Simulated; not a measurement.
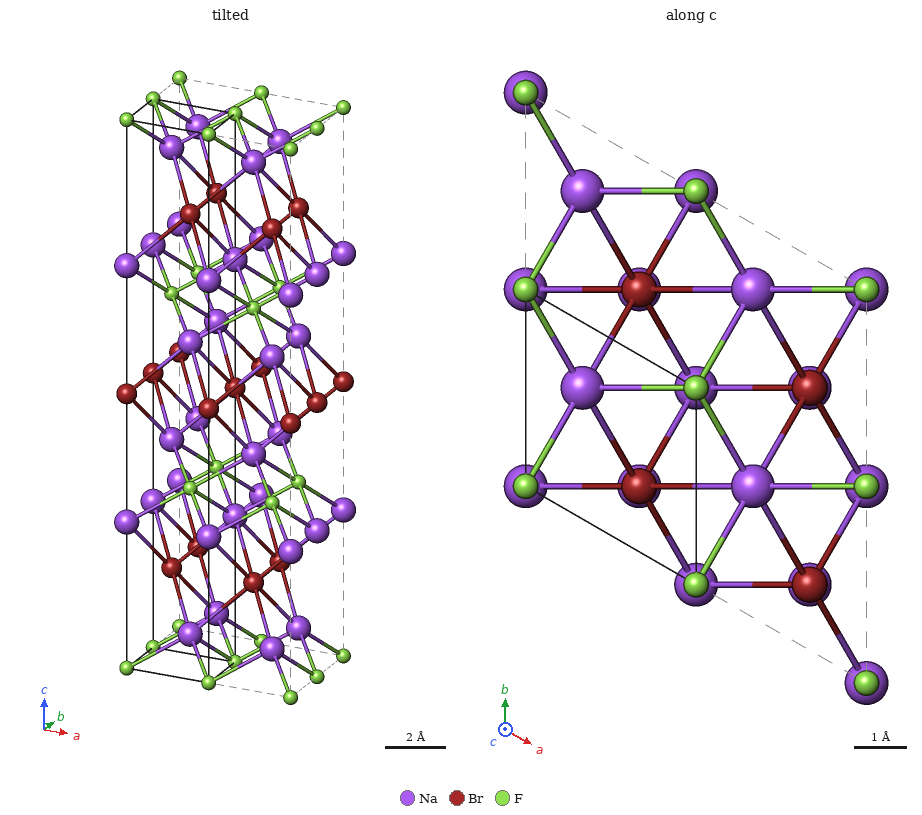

Crystal structure, ball-and-stick style, seen slightly off an axis and along the c axis. Solid lines give the conventional unit cell, repeated here 2×2×1 times.

Na2BrF, space group R-3m (No. 166), a = 3.82 Å, b = 3.82 Å, c = 18.86 Å, α = 90.00°, β = 90.00°, γ = 120.00°.

Method used: DFT PBE, scalar-relativistic, plane waves, PAW. It ran with cutoff 420 eV, k-points about 0.21 Å⁻¹ apart, no spin polarisation.

Q: What is the electronic character?

A: An insulator at this level, with a gap of 3.10 eV on the k-mesh (the true edges may lie between mesh points, so the gap can be somewhat smaller).

The structure comes from a structure type filled with these elements by a generator (whether the compound takes this form wasn't checked). It is drawn as it came out of a relaxation with DFT PBE, scalar-relativistic, plane waves, PAW.

The PBE cell relaxation behind this (4 atoms in its input) took 24 s (wall time) on one thread (processor not recorded). The program was a development build.
